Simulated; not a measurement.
# Yttrium, beta-Sn type under PBE: ground state and equation of state, part 2 of 2

The plan for yttrium in the beta-Sn type structure: relax it, solve it on a dense k-mesh, then scale the cell to 7 volumes from 88 to 112 % of the relaxed one and try a fit of the equation of state. The start is ferromagnetic. The k-meshes are 10×10×7 for the relaxation; 19×19×9 for the dense run; 13×13×6 for the volumes.

DFT, PBE, plane waves (420 eV) with PAW, scalar-relativistic. The steps go on from the part before.

## 3. Dense single point

input.yaml

```yaml
crystal:
  lattice:
    - [-2.4629379046, 2.0154969392, 1.8009779699]
    - [2.0154969392, -2.4629379046, 1.8009779699]
    - [4.4001486659, 4.4001486659, -2.6204669176]
  atoms:
    - { symbol: "Y", position: [0.9582627875, 0.0417372125, 0.0], spin: 1.0 }
    - { symbol: "Y", position: [0.7917372125, 0.2082627875, 0.5], spin: 1.0 }
hamiltonian:
  xc: pbe
  pseudopotentials:
    kind: paw
    paw:
      "Y": "pseudopotentials/Y.paw"
basis:
  ecutwfc: 420
  fft_grid_basis: typed
kpoints:
  mp_grid: { grid: [19, 19, 9], shift: [0, 0, 0] }
magnetization:
  spin_polarized: true
scf:
  occupations: { method: fermi_dirac, width: 0.05 }
output:
  write_density: true
  write_potential: true
  elf: true
  volumetric_format: npy
```

On the command line:

```console
> dft run input.yaml --threads 2 --pin off --max-ram 6144MiB --backend cpu --events-out ev --progress --plain --runs-dir out
```

Log, cut to the lines that bear on the results:

```text
Warning: RAYON_NUM_THREADS=2 ignored (pool sized by the plan → 2); use --threads N
[...]
Pseudopotentials: kind: paw
Pseudopotential: Y, paw, valence charge 11, recommended cutoff 420 eV (normal), <dir>
Functional definition: PBE
[...]
Crystal: 2 atoms, lattice volume = 65.728 Å³
Basis set: ecut = 420 eV, 1267 PW (Γ)
Bands: 16, of which v1, the nominal top of the filled ones, is band 11 counted from 1 (10 counted from 0)
Symmetry: 4 space group operations
Space group: C2/c (ITA 15), of the structure as read, at distance tolerance 4.0e-5 Å
[...]
WARN: the starting moments were not kept: the SCF closed with an absolute magnetisation of 1.0e-5 μB, where they sum to 2 μB in size (2 sites). That is at most 0.1 of that sum. Measured as dr2_m measures the in/out step, that magnetisation stands 5.5e-12 eV from none, at or under the [...]
Absolute magnetization: 0.0000 μB (∫|ρ↑−ρ↓|, with the PAW one-centre terms)
Spin contamination: 0.0000 ħ² per cell (⟨S²⟩ above its minimum at these occupations)
Per-site moments (μB) at R_I (Å): [(2.9296336742812563e-6, 1.458862507874444), (2.9296336741528465e-6, 1.458862507874444)]
Free energy (F): -7697.352614 eV
[...]
E sigma→0 (E₀):  -7697.336596 eV
Entropy (-TS):   -0.032035 eV (-16.018 meV/atom)
Fermi energy:    9.323581 eV
[...]
--- Band table (eV; the first three rows and the last of 1720) ---
  k-point 0 ↑: bands = ["-33.3291", "-33.2523", "-13.6243", "-13.1493", "-13.1490", "-13.0549", "-13.0549", "-13.0150", "4.6810", "7.4990", "10.2758", "11.0590", "11.0614", "11.4521", "11.6854", "11.6857"]
[...]
```

It took 74 s on 2 threads of Arm Neoverse V1, shared host; peak memory 1.4 GiB.

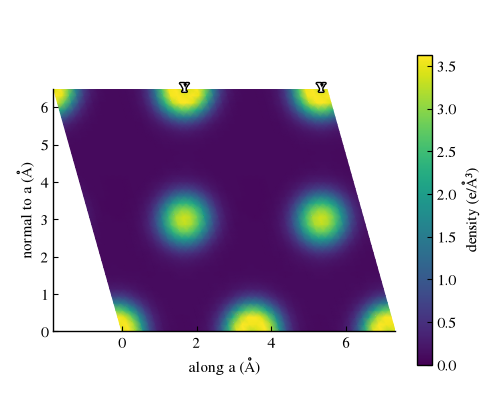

Density in a lattice plane of the grid's cell (edges 3.66 and 6.75 Å, at 0.042 of the third edge), which holds Y. Only atoms in the plane are labelled. It is the smooth density of the valence electrons, not physical close to the nuclei.

## 4. At 88 % of the relaxed volume

input.yaml

```yaml
crystal:
  lattice:
    - [-2.3601939166, 1.9314184113, 1.7258483214]
    - [1.9314184113, -2.3601939166, 1.7258483214]
    - [4.2165919384, 4.2165919384, -2.5111514447]
  atoms:
    - { symbol: "Y", position: [0.9582627875, 0.0417372125, 0.0], spin: 1.0 }
    - { symbol: "Y", position: [0.7917372125, 0.2082627875, 0.5], spin: 1.0 }
hamiltonian:
  xc: pbe
  pseudopotentials:
    kind: paw
    paw:
      "Y": "pseudopotentials/Y.paw"
basis:
  ecutwfc: 420
  fft_grid_basis: typed
kpoints:
  mp_grid: { grid: [13, 13, 6], shift: [0, 0, 0] }
magnetization:
  spin_polarized: true
scf:
  occupations: { method: fermi_dirac, width: 0.05 }
  lower_state_search: "off"
output:
  stress: true
  write_density: true
  write_potential: true
  elf: true
  volumetric_format: npy
```

On the command line:

```console
> dft run input.yaml --threads 2 --pin off --max-ram 6144MiB --backend cpu --events-out ev --progress --plain --runs-dir out
```

Log, cut to the lines that bear on the results:

```text
Warning: RAYON_NUM_THREADS=2 ignored (pool sized by the plan → 2); use --threads N
[...]
Pseudopotentials: kind: paw
Pseudopotential: Y, paw, valence charge 11, recommended cutoff 420 eV (normal), <dir>
Functional definition: PBE
[...]
Crystal: 2 atoms, lattice volume = 57.841 Å³
Basis set: ecut = 420 eV, 1105 PW (Γ)
Bands: 16, of which v1, the nominal top of the filled ones, is band 11 counted from 1 (10 counted from 0)
Symmetry: 4 space group operations
Space group: C2/c (ITA 15), of the structure as read, at distance tolerance 3.9e-5 Å
[...]
WARN: the starting moments were not kept: the SCF closed with an absolute magnetisation of 3.5e-5 μB, where they sum to 2 μB in size (2 sites). That is at most 0.1 of that sum. Measured as dr2_m measures the in/out step, that magnetisation stands 7.6e-11 eV from none, at or under the [...]
Free energy (F): -7697.210048 eV
[...]
E sigma→0 (E₀):  -7697.195346 eV
Entropy (-TS):   -0.029404 eV (-14.702 meV/atom)
Fermi energy:    10.856946 eV
[...]
--- Stress (GPa, compression-positive) ---
        6.331690       0.188144       0.046039
        0.188144       6.331690       0.046039
        0.046039       0.046039       6.134329
  P = ⅓ Tr σ = 6.2659 GPa (62.659 kbar)
--- Band table (eV; the first three rows and the last of 560) ---
  k-point 0 ↑: bands = ["-31.5024", "-31.3701", "-11.9845", "-11.2604", "-11.2603", "-11.1221", "-11.1215", "-11.0655", "6.0423", "8.8177", "12.2558", "12.6831", "12.6859", "13.1449", "13.4228", "13.4230"]
[...]
```

It took 30 s on 2 threads of Arm Neoverse V1, shared host; peak memory 0.61 GiB.

## 5. At 92 % of the relaxed volume

Edit input.yaml of step 4 so:

```diff
@@ -2,5 +2,5 @@
   lattice:
-    - [-2.3601939166, 1.9314184113, 1.7258483214]
-    - [1.9314184113, -2.3601939166, 1.7258483214]
-    - [4.2165919384, 4.2165919384, -2.5111514447]
+    - [-2.3954258857, 1.9602498023, 1.7516110498]
+    - [1.9602498023, -2.3954258857, 1.7516110498]
+    - [4.2795354262, 4.2795354262, -2.5486368435]
   atoms:
@@ -26,5 +26 @@
   stress: true
-  write_density: true
-  write_potential: true
-  elf: true
-  volumetric_format: npy
```

On the command line:

```console
> dft run input.yaml --threads 2 --pin off --max-ram 6144MiB --backend cpu --events-out ev --progress --plain --runs-dir out
```

Log, cut to the lines that bear on the results:

```text
Warning: RAYON_NUM_THREADS=2 ignored (pool sized by the plan → 2); use --threads N
[...]
Pseudopotentials: kind: paw
Pseudopotential: Y, paw, valence charge 11, recommended cutoff 420 eV (normal), <dir>
Functional definition: PBE
[...]
Crystal: 2 atoms, lattice volume = 60.470 Å³
Basis set: ecut = 420 eV, 1153 PW (Γ)
Bands: 16, of which v1, the nominal top of the filled ones, is band 11 counted from 1 (10 counted from 0)
Symmetry: 4 space group operations
Space group: C2/c (ITA 15), of the structure as read, at distance tolerance 3.9e-5 Å
[...]
WARN: the starting moments were not kept: the SCF closed with an absolute magnetisation of 8.1e-6 μB, where they sum to 2 μB in size (2 sites). That is at most 0.1 of that sum. Measured as dr2_m measures the in/out step, that magnetisation stands 3.5e-12 eV from none, at or under the [...]
SCF converged after 16 iterations
Magnetization: 0.0000 μB (11.0000 up, 11.0000 down)
Absolute magnetization: 0.0000 μB (∫|ρ↑−ρ↓|, with the PAW one-centre terms)
Spin contamination: 0.0000 ħ² per cell (⟨S²⟩ above its minimum at these occupations)
Per-site moments (μB) at R_I (Å): [(1.8859177656130968e-6, 1.4188733741414605), (1.8859177656222007e-6, 1.4188733741414605)]
Free energy (F): -7697.292612 eV
[...]
E sigma→0 (E₀):  -7697.277483 eV
Entropy (-TS):   -0.030259 eV (-15.129 meV/atom)
Fermi energy:    10.301498 eV
[...]
--- Stress (GPa, compression-positive) ---
        3.886004       0.075416       0.020907
        0.075416       3.886004       0.020907
        0.020907       0.020907       3.802314
  P = ⅓ Tr σ = 3.8581 GPa (38.581 kbar)
```

Run time: 26 s. Hardware: 2 threads of Arm Neoverse V1, shared host; peak memory 0.61 GiB.

## 6. At 96 % of the relaxed volume

Edit input.yaml of step 5 so:

```diff
@@ -2,5 +2,5 @@
   lattice:
-    - [-2.3954258857, 1.9602498023, 1.7516110498]
-    - [1.9602498023, -2.3954258857, 1.7516110498]
-    - [4.2795354262, 4.2795354262, -2.5486368435]
+    - [-2.4296508795, 1.9882571549, 1.776637446]
+    - [1.9882571549, -2.4296508795, 1.776637446]
+    - [4.3406799075, 4.3406799075, -2.585050861]
   atoms:
```

On the command line:

```console
> dft run input.yaml --threads 2 --pin off --max-ram 6144MiB --backend cpu --events-out ev --progress --plain --runs-dir out
```

Log, cut to the lines that bear on the results:

```text
Warning: RAYON_NUM_THREADS=2 ignored (pool sized by the plan → 2); use --threads N
[...]
Pseudopotentials: kind: paw
Pseudopotential: Y, paw, valence charge 11, recommended cutoff 420 eV (normal), <dir>
Functional definition: PBE
[...]
Crystal: 2 atoms, lattice volume = 63.099 Å³
Basis set: ecut = 420 eV, 1221 PW (Γ)
Bands: 16, of which v1, the nominal top of the filled ones, is band 11 counted from 1 (10 counted from 0)
Symmetry: 4 space group operations
Space group: C2/c (ITA 15), of the structure as read, at distance tolerance 4.0e-5 Å
[...]
WARN: the starting moments were not kept: the SCF closed with an absolute magnetisation of 1.5e-5 μB, where they sum to 2 μB in size (2 sites). That is at most 0.1 of that sum. Measured as dr2_m measures the in/out step, that magnetisation stands 1.3e-11 eV from none, at or under the [...]
SCF converged after 16 iterations
Magnetization: 0.0000 μB (11.0000 up, 11.0000 down)
Absolute magnetization: 0.0000 μB (∫|ρ↑−ρ↓|, with the PAW one-centre terms)
Spin contamination: 0.0000 ħ² per cell (⟨S²⟩ above its minimum at these occupations)
Per-site moments (μB) at R_I (Å): [(2.735030710634344e-6, 1.4391457326861432), (2.735030710828629e-6, 1.4391457326861432)]
Free energy (F): -7697.338488 eV
[...]
E sigma→0 (E₀):  -7697.323041 eV
Entropy (-TS):   -0.030894 eV (-15.447 meV/atom)
Fermi energy:    9.792065 eV
[...]
--- Stress (GPa, compression-positive) ---
        1.792528       0.019982       0.010063
        0.019982       1.792528       0.010063
        0.010063       0.010063       1.769148
  P = ⅓ Tr σ = 1.7847 GPa (17.847 kbar)
```

Run time: 26 s. Hardware: 2 threads of Arm Neoverse V1, shared host; peak memory 0.62 GiB.

## 7. At 100 % of the relaxed volume

Edit input.yaml of step 6 so:

```diff
@@ -2,5 +2,5 @@
   lattice:
-    - [-2.4296508795, 1.9882571549, 1.776637446]
-    - [1.9882571549, -2.4296508795, 1.776637446]
-    - [4.3406799075, 4.3406799075, -2.585050861]
+    - [-2.4629379046, 2.0154969392, 1.8009779699]
+    - [2.0154969392, -2.4629379046, 1.8009779699]
+    - [4.4001486659, 4.4001486659, -2.6204669176]
   atoms:
```

On the command line:

```console
> dft run input.yaml --threads 2 --pin off --max-ram 6144MiB --backend cpu --events-out ev --progress --plain --runs-dir out
```

Log, cut to the lines that bear on the results:

```text
Warning: RAYON_NUM_THREADS=2 ignored (pool sized by the plan → 2); use --threads N
[...]
Pseudopotentials: kind: paw
Pseudopotential: Y, paw, valence charge 11, recommended cutoff 420 eV (normal), <dir>
Functional definition: PBE
[...]
Crystal: 2 atoms, lattice volume = 65.728 Å³
Basis set: ecut = 420 eV, 1267 PW (Γ)
Bands: 16, of which v1, the nominal top of the filled ones, is band 11 counted from 1 (10 counted from 0)
Symmetry: 4 space group operations
Space group: C2/c (ITA 15), of the structure as read, at distance tolerance 4.0e-5 Å
[...]
WARN: the starting moments were not kept: the SCF closed with an absolute magnetisation of 3.4e-5 μB, where they sum to 2 μB in size (2 sites). That is at most 0.1 of that sum. Measured as dr2_m measures the in/out step, that magnetisation stands 5.9e-11 eV from none, at or under the [...]
SCF converged after 16 iterations
Magnetization: 0.0000 μB (11.0000 up, 11.0000 down)
Absolute magnetization: 0.0000 μB (∫|ρ↑−ρ↓|, with the PAW one-centre terms)
Spin contamination: 0.0000 ħ² per cell (⟨S²⟩ above its minimum at these occupations)
Per-site moments (μB) at R_I (Å): [(9.52278460064569e-6, 1.458862507874444), (9.522784600762903e-6, 1.458862507874444)]
Free energy (F): -7697.352806 eV
[...]
E sigma→0 (E₀):  -7697.336886 eV
Entropy (-TS):   -0.031841 eV (-15.921 meV/atom)
Fermi energy:    9.323163 eV
[...]
--- Stress (GPa, compression-positive) ---
        0.009622       0.006167       0.009395
        0.006167       0.009622       0.009395
        0.009395       0.009395       0.002939
  P = ⅓ Tr σ = 0.0074 GPa (0.074 kbar)
```

It took 28 s on 2 threads of Arm Neoverse V1, shared host; peak memory 0.64 GiB.

## 8. At 104 % of the relaxed volume

Edit input.yaml of step 7 so:

```diff
@@ -2,5 +2,5 @@
   lattice:
-    - [-2.4629379046, 2.0154969392, 1.8009779699]
-    - [2.0154969392, -2.4629379046, 1.8009779699]
-    - [4.4001486659, 4.4001486659, -2.6204669176]
+    - [-2.4953486991, 2.0420196773, 1.8246777663]
+    - [2.0420196773, -2.4953486991, 1.8246777663]
+    - [4.4580519991, 4.4580519991, -2.6549506999]
   atoms:
```

On the command line:

```console
> dft run input.yaml --threads 2 --pin off --max-ram 6144MiB --backend cpu --events-out ev --progress --plain --runs-dir out
```

Log, cut to the lines that bear on the results:

```text
Warning: RAYON_NUM_THREADS=2 ignored (pool sized by the plan → 2); use --threads N
[...]
Pseudopotentials: kind: paw
Pseudopotential: Y, paw, valence charge 11, recommended cutoff 420 eV (normal), <dir>
Functional definition: PBE
[...]
Crystal: 2 atoms, lattice volume = 68.357 Å³
Basis set: ecut = 420 eV, 1339 PW (Γ)
Bands: 16, of which v1, the nominal top of the filled ones, is band 11 counted from 1 (10 counted from 0)
Symmetry: 4 space group operations
Space group: C2/c (ITA 15), of the structure as read, at distance tolerance 4.1e-5 Å
[...]
WARN: the starting moments were not kept: the SCF closed with an absolute magnetisation of 4.8e-6 μB, where they sum to 2 μB in size (2 sites). That is at most 0.1 of that sum. Measured as dr2_m measures the in/out step, that magnetisation stands 1.4e-12 eV from none, at or under the [...]
Magnetization: -0.0000 μB (11.0000 up, 11.0000 down)
Absolute magnetization: 0.0000 μB (∫|ρ↑−ρ↓|, with the PAW one-centre terms)
Spin contamination: 0.0000 ħ² per cell (⟨S²⟩ above its minimum at these occupations)
Per-site moments (μB) at R_I (Å): [(-2.475984472419782e-7, 1.4780602687417534), (-2.475984474739072e-7, 1.4780602687417534)]
Free energy (F): -7697.340197 eV
[...]
E sigma→0 (E₀):  -7697.323632 eV
Entropy (-TS):   -0.033130 eV (-16.565 meV/atom)
Fermi energy:    8.889214 eV
[...]
--- Stress (GPa, compression-positive) ---
       -1.498839       0.011240       0.012487
        0.011240      -1.498839       0.012487
        0.012487       0.012487      -1.509621
  P = ⅓ Tr σ = -1.5024 GPa (-15.024 kbar)
```

Run time: 31 s. Hardware: 2 threads of Arm Neoverse V1, shared host; peak memory 0.65 GiB.

## 9. At 108 % of the relaxed volume

Edit input.yaml of step 8 so:

```diff
@@ -2,5 +2,5 @@
   lattice:
-    - [-2.4953486991, 2.0420196773, 1.8246777663]
-    - [2.0420196773, -2.4953486991, 1.8246777663]
-    - [4.4580519991, 4.4580519991, -2.6549506999]
+    - [-2.526938745, 2.067870772, 1.8477774054]
+    - [2.067870772, -2.526938745, 1.8477774054]
+    - [4.5144890283, 4.5144890283, -2.6885612388]
   atoms:
```

On the command line:

```console
> dft run input.yaml --threads 2 --pin off --max-ram 6144MiB --backend cpu --events-out ev --progress --plain --runs-dir out
```

Log, cut to the lines that bear on the results:

```text
Warning: RAYON_NUM_THREADS=2 ignored (pool sized by the plan → 2); use --threads N
[...]
Pseudopotentials: kind: paw
Pseudopotential: Y, paw, valence charge 11, recommended cutoff 420 eV (normal), <dir>
Functional definition: PBE
[...]
Crystal: 2 atoms, lattice volume = 70.987 Å³
Basis set: ecut = 420 eV, 1411 PW (Γ)
Bands: 16, of which v1, the nominal top of the filled ones, is band 11 counted from 1 (10 counted from 0)
Symmetry: 4 space group operations
Space group: C2/c (ITA 15), of the structure as read, at distance tolerance 4.1e-5 Å
[...]
WARN: the starting moments were not kept: the SCF closed with an absolute magnetisation of 1.6e-5 μB, where they sum to 2 μB in size (2 sites). That is at most 0.1 of that sum. Measured as dr2_m measures the in/out step, that magnetisation stands 1.4e-11 eV from none, at or under the [...]
SCF converged after 17 iterations
Magnetization: 0.0000 μB (11.0000 up, 11.0000 down)
Absolute magnetization: 0.0000 μB (∫|ρ↑−ρ↓|, with the PAW one-centre terms)
Spin contamination: 0.0000 ħ² per cell (⟨S²⟩ above its minimum at these occupations)
Per-site moments (μB) at R_I (Å): [(8.335111482265815e-7, 1.4967718788050102), (8.33511148196166e-7, 1.4967718788050102)]
Free energy (F): -7697.304774 eV
[...]
E sigma→0 (E₀):  -7697.287466 eV
Entropy (-TS):   -0.034615 eV (-17.308 meV/atom)
Fermi energy:    8.485874 eV
[...]
--- Stress (GPa, compression-positive) ---
       -2.771354       0.022933       0.016082
        0.022933      -2.771354       0.016082
        0.016082       0.016082      -2.794252
  P = ⅓ Tr σ = -2.7790 GPa (-27.790 kbar)
```

Wall time 33 s (2 threads of Arm Neoverse V1, shared host); peak memory 0.67 GiB.

## 10. At 112 % of the relaxed volume

Edit input.yaml of step 9 so:

```diff
@@ -2,5 +2,5 @@
   lattice:
-    - [-2.526938745, 2.067870772, 1.8477774054]
-    - [2.067870772, -2.526938745, 1.8477774054]
-    - [4.5144890283, 4.5144890283, -2.6885612388]
+    - [-2.5577581086, 2.0930911938, 1.8703134972]
+    - [2.0930911938, -2.5577581086, 1.8703134972]
+    - [4.569549199, 4.569549199, -2.7213518027]
   atoms:
@@ -26 +26,5 @@
   stress: true
+  write_density: true
+  write_potential: true
+  elf: true
+  volumetric_format: npy
```

On the command line:

```console
> dft run input.yaml --threads 2 --pin off --max-ram 6144MiB --backend cpu --events-out ev --progress --plain --runs-dir out
```

Log, cut to the lines that bear on the results:

```text
Warning: RAYON_NUM_THREADS=2 ignored (pool sized by the plan → 2); use --threads N
[...]
Pseudopotentials: kind: paw
Pseudopotential: Y, paw, valence charge 11, recommended cutoff 420 eV (normal), <dir>
Functional definition: PBE
[...]
Crystal: 2 atoms, lattice volume = 73.616 Å³
Basis set: ecut = 420 eV, 1435 PW (Γ)
Bands: 16, of which v1, the nominal top of the filled ones, is band 11 counted from 1 (10 counted from 0)
Symmetry: 4 space group operations
Space group: C2/c (ITA 15), of the structure as read, at distance tolerance 4.2e-5 Å
[...]
WARN: the starting moments were not kept: the SCF closed with an absolute magnetisation of 1.0e-4 μB, where they sum to 2 μB in size (2 sites). That is at most 0.1 of that sum. Measured as dr2_m measures the in/out step, that magnetisation stands 4.6e-10 eV from none, at or under the [...]
Free energy (F): -7697.250084 eV
[...]
E sigma→0 (E₀):  -7697.231991 eV
Entropy (-TS):   -0.036185 eV (-18.093 meV/atom)
Fermi energy:    8.109738 eV
[...]
--- Stress (GPa, compression-positive) ---
       -3.843708       0.035583       0.018897
        0.035583      -3.843708       0.018897
        0.018897       0.018897      -3.880213
  P = ⅓ Tr σ = -3.8559 GPa (-38.559 kbar)
--- Band table (eV; the first three rows and the last of 560) ---
  k-point 0 ↑: bands = ["-34.8459", "-34.7995", "-15.0124", "-14.6947", "-14.6946", "-14.6288", "-14.6287", "-14.5977", "3.6487", "6.4446", "8.7625", "9.7373", "9.7396", "10.0766", "10.2747", "10.2750"]
[...]
```

Run time: 50 s. Hardware: 2 threads of Arm Neoverse V1, shared host; peak memory 0.69 GiB.

## 11. The equation of state

All volumes keep the relaxed shape and fractional coordinates.

```tsv
V (Å³/atom)	E − E₀ (meV/atom)	P from the stress (GPa)	P from the fit (GPa)
28.920	70.7	6.27	6.27
30.235	29.6	3.86	3.83
31.550	6.9	1.78	1.75
32.864	-0.1	0.01	-0.02
34.179	6.6	-1.50	-1.54
35.493	24.7	-2.78	-2.83
36.808	52.4	-3.86	-3.93
```

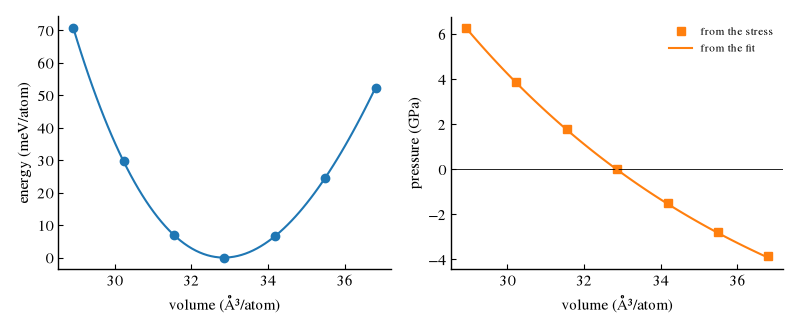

Energy and pressure against volume; the lines are the Birch-Murnaghan fit.

A third-order Birch-Murnaghan fit gives V₀ = 32.846 Å³/atom, B₀ = 41 GPa and B₀′ = 3.0; it misses no point by more than 0.07 meV/atom.

## 12. Summary of results

This closing draws on all 2 parts.

```
                      quantity                                   value
space group (spins left aside)                      P6_3/mmc (No. 194)
             conventional cell  a = 3.657 Å, c = 5.675 Å (c/a = 1.552)
                        volume                          32.864 Å³/atom
             shortest distance                                 3.537 Å
               gap on the mesh            none (levels filled in part)
                magnetic state                            non-magnetic
               relative to hcp                             +1 meV/atom
                   V₀, B₀, B₀′             32.846 Å³/atom, 41 GPa, 3.0
```

The relaxation shrank the cell by 5.2 % in volume. What began as beta-Sn type has relaxed into hcp. What follows belongs to that structure, not to the type named at the start. The mesh has less symmetry than the lattice, which may have let the distortion in. Against the reference form of yttrium (hcp, computed apart with the same settings) it stands 1 meV/atom higher, within what mesh and smearing can decide. The moments die out: the run ends non-magnetic. Levels at the Fermi energy are filled in part, as in a metal. The fitted modulus is 41 GPa; letting shape and positions relax at each volume could only lower it.
